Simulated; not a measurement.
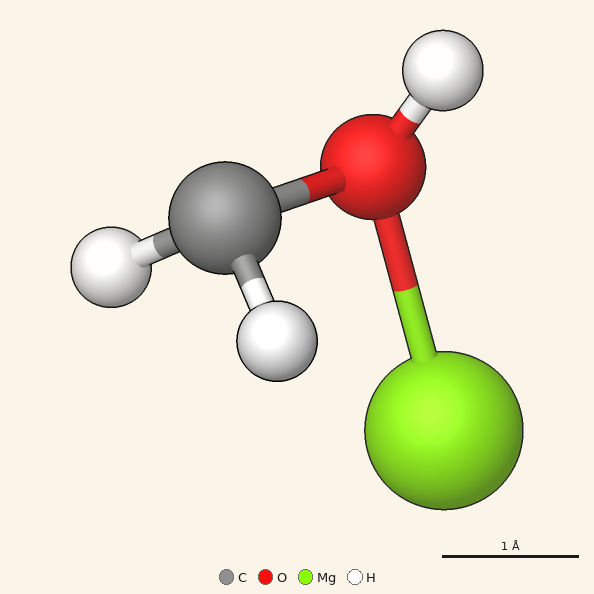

Ball-and-stick drawing of a structure. Every bond is drawn as one stick, whatever its order.

The species has charge −1 and is a spin singlet. Computed geometry: PBE-D4/def2-SVPD optimisation. No frequency run is at hand to confirm it as a minimum.

**Which formula does it have?**

CH3MgO(-), 6 atoms: 1 carbon, 3 hydrogen, 1 magnesium and 1 oxygen.

**How many sets of symmetry-equivalent atoms are there?**

6: 1 C, 1 O, 1 Mg, 1 H, 1 H, 1 H.

**Which point group does it belong to?**

C1.

Timing: the run behind this (6 atoms in its input) needed 19 s (wall time) on 2 threads of Arm Neoverse V2. The host was shared with other jobs. The program was a development build.
